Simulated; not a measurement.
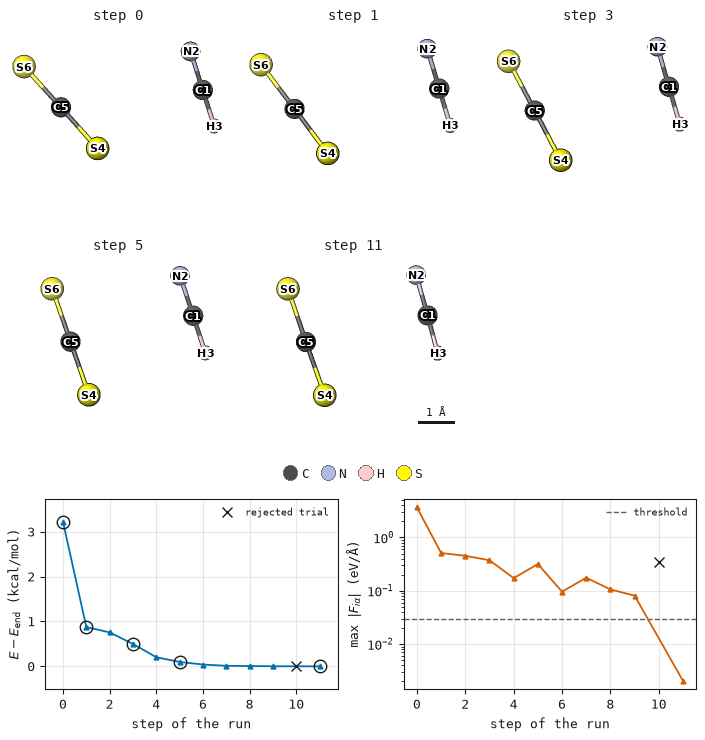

Frames of a relaxation of C2HNS2 (coarse preliminary run), marked on the history of the run. A ball-and-stick model, seen face on.

Theory: RKS PBE-D4/def2-SVP. Set-up: force threshold 0.03 eV/Å; at most 250 steps.

Q: What happens along the run?

A: After 10 accepted moves (11 points after the start) the energy has fallen by 3.22 kcal/mol. Largest force component: 3.7 eV/Å at the start, 0.002 eV/Å at the end. The line search rejected the trial step at point 10 of the run, counted from 0. S6 moves most after the best rigid fit: 0.84 Å. Largest moves by element: S 0.84 Å, H 0.40 Å, N 0.40 Å, C 0.31 Å. Some distances before and after: C1–N2 1.138 → 1.168 Å, C1–H3 1.058 → 1.087 Å, C5–S6 1.549 → 1.565 Å. From step 0 to 1: S4 moves most (0.19 Å), energy −2.34 kcal/mol. From step 1 to 3: S6 moves most (0.36 Å), energy −0.38 kcal/mol. From step 3 to 5: S6 moves most (0.39 Å), energy −0.40 kcal/mol. From step 5 to 11: H3 moves most (0.16 Å), energy −0.10 kcal/mol.

```tsv
step	E − E(0), kcal/mol	largest force component, eV/Å	note
0	0.00	3.6641	
1	-2.34	0.5108	
2	-2.46	0.4540	
3	-2.72	0.3730	
4	-3.02	0.1726	
5	-3.12	0.3173	
6	-3.18	0.0962	
7	-3.21	0.1757	
8	-3.21	0.1059	
9	-3.22	0.0810	
10	-3.21	0.3540	rejected
11	-3.22	0.0020
```

Limits of the set-up: the start holds two separate molecules, 3.3 Å apart at their closest, whose relative position is a soft coordinate.

Time and hardware: the run behind this (6 atoms in its input) took 7.5 s of wall time on 4 threads of Arm Neoverse V2. The command was `dft run in.yaml --threads 4 --pin off --events-out ev --progress --plain --max-ram 9574MiB`. The host was shared, so the time is rough. The program was a development build.
